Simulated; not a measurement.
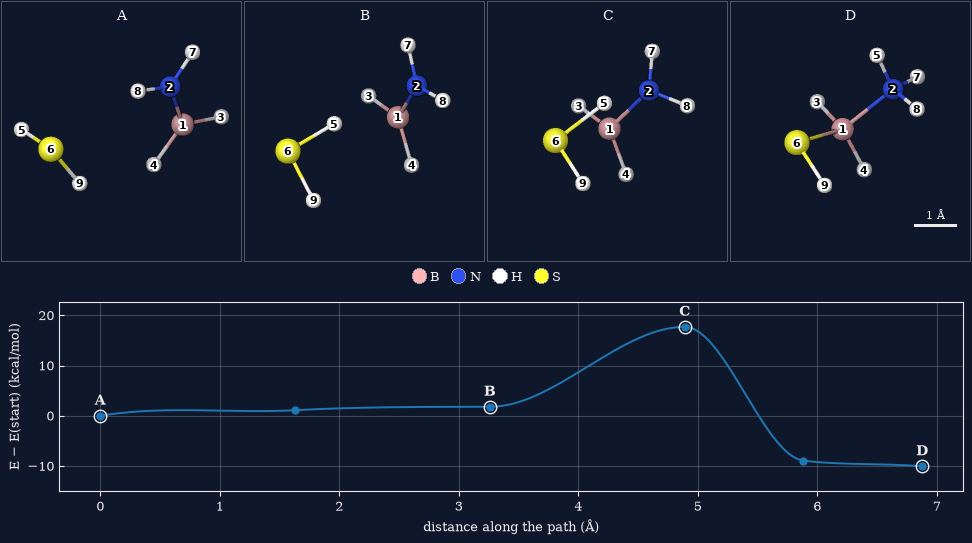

A nudged-elastic-band calculation for BNH6S, made up of BNH₄ and H$_{2}$S. Images are numbered from 0 (start) to 5 (end). Frames A to D are images 0, 2, 3, 5. Style: ball-and-stick. Shown at a tilt.

These are results of RKS PBE0-D4/def2-SVP, not measurements.

Input file:
```yaml
crystal:
  periodic: [false, false, false]
  atoms:
    - {symbol: B, position_ang: [0.801209, -0.912148, -0.860699]}
    - {symbol: N, position_ang: [1.196634, 0.195091, -0.134173]}
    - {symbol: H, position_ang: [1.584057, -1.457231, -1.584131]}
    - {symbol: H, position_ang: [-0.326950, -1.306474, -0.750646]}
    - {symbol: H, position_ang: [-2.285308, 1.522475, 0.433908]}
    - {symbol: S, position_ang: [-1.839958, 0.958280, 1.567063]}
    - {symbol: H, position_ang: [2.126368, 0.576517, -0.177184]}
    - {symbol: H, position_ang: [0.576247, 0.689303, 0.490966]}
    - {symbol: H, position_ang: [-1.832301, -0.265914, 1.014895]}
basis:
  gaussian: {orbitals: def2-SVP}
hamiltonian: {xc: pbe0, dispersion: d4}
neb:
  images: 4
  climbing: true
  max_iterations: 25
  initial_path: idpp
  max_displacement: 0.3
  final_atoms:
    - {symbol: B, position_ang: [-0.222757, -0.452113, -0.542242]}
    - {symbol: N, position_ang: [0.874029, 0.524858, 0.187563]}
    - {symbol: H, position_ang: [-0.123007, -0.208866, -1.720647]}
    - {symbol: H, position_ang: [0.082844, -1.577302, -0.233981]}
    - {symbol: H, position_ang: [0.626250, 1.496075, 0.018642]}
    - {symbol: S, position_ang: [-1.931909, 0.089634, 0.055949]}
    - {symbol: H, position_ang: [1.816248, 0.358862, -0.157384]}
    - {symbol: H, position_ang: [0.866640, 0.381874, 1.193237]}
    - {symbol: H, position_ang: [-1.988338, -0.613122, 1.198862]}
```

Command:
```bash
dft run in.yaml --threads 2 --pin off --events-out ev --progress --plain --max-ram 4352MiB
```

Question: Describe the mechanism and the energy profile.

Answer: Breaking: H5–S6 (1.34 → 1.49 at the top → 2.92 Å). Forming: B1–S6 (4.05 → 2.18 at the top → 1.89 Å), N2–H5 (3.77 → 1.54 at the top → 1.02 Å). The highest point, image 3, lies 17.7 kcal/mol above the start and 27.8 kcal/mol above the end; the end is at −10.1 kcal/mol relative to the start. The band converged in 22 iterations. The largest component of the band force went from 3.6 to 0.042 eV/Å. The climbing image converged on the top of the path. The largest force component is 0.30 eV/Å at the start and 0.26 eV/Å at the end; unless such forces sit on atoms held in place, that end is no minimum, and the barrier measured from it can be far off.

Limits of the set-up: the start holds two separate molecules, 2.5 Å apart at their closest, whose relative position is a soft coordinate.

The run behind this (9 atoms in its input) took 2.4 min of wall time on 2 threads of Arm Neoverse V1. The host was shared, and the program was a development build.
